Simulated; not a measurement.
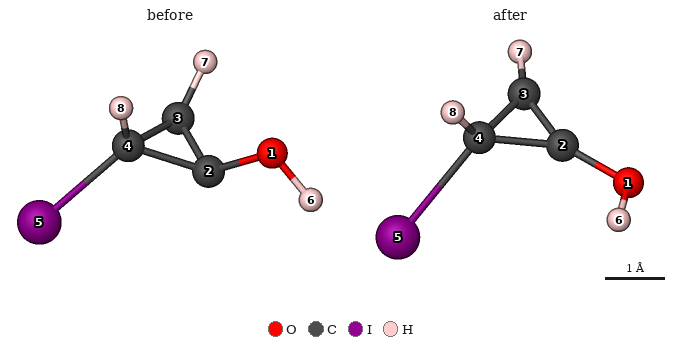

The structure of C₃H₃IO before (left) and after (right) a relaxation, at one scale.

The picture is a ball-and-stick view, seen at a tilt.

The run was meant to prepare an end point of a later path (hydrogen shift) calculation, from a guessed geometry; whether the relaxed structure still is that end point isn't judged here.

The calculation used an electronic-structure code, UKS PBE/def2-SVP.

Input
```yaml
crystal:
  periodic: [false, false, false]
  atoms:
    - { symbol: O, position_ang: [-0.0204, 1.3893, 0.8955] }
    - { symbol: C, position_ang: [-0.2806, 0.513, -0.1083] }
    - { symbol: C, position_ang: [-0.7692, -0.6983, 0.1729] }
    - { symbol: C, position_ang: [0.6121, -0.6136, -0.4585] }
    - { symbol: I, position_ang: [0.6293, -1.1482, -2.4727] }
    - { symbol: H, position_ang: [-0.5101, 2.2657, 0.5837] }
    - { symbol: H, position_ang: [-1.021, -0.9823, 1.1831] }
    - { symbol: H, position_ang: [1.4522, -0.7828, 0.1486] }
magnetization:
  spin_polarized: true
basis:
  gaussian: { orbitals: def2-SVP }
hamiltonian:
  xc: pbe
relax:
  f_tol: 0.02
  max_steps: 50
```

Command:
```bash
dft run input.yaml --threads 2 --pin off --max-ram 3072MiB --backend cpu --events-out ev --progress --plain --runs-dir out
```

### What changed between the two?

After 14 geometry steps the energy has fallen by 50.0 kcal/mol. Largest force component: 4.4 eV/Å at the start, 0.0051 eV/Å at the end. H6 moves most after the best rigid fit: 0.82 Å. By element the largest moves are H 0.82 Å, O 0.71 Å, C 0.51 Å, I 0.41 Å. Near-neighbour distances that change, for instance: C4–I5 2.084 → 2.271 Å, O1–H6 1.051 → 0.979 Å, C4–H8 1.050 → 1.106 Å, C3–C4 1.521 → 1.485 Å. Among the angles between lasting bonds that change: C2–C3–H7 121.4° → 152.8°, O1–C2–C3 120.0° → 148.8°, O1–C2–C4 123.4° → 146.7°.

Timing: a run of the PBE/def2-SVP relaxation behind this (8 atoms in its input) took 46 s of wall time on 2 threads of Arm Neoverse V1. The host was shared, and the program was a development build.
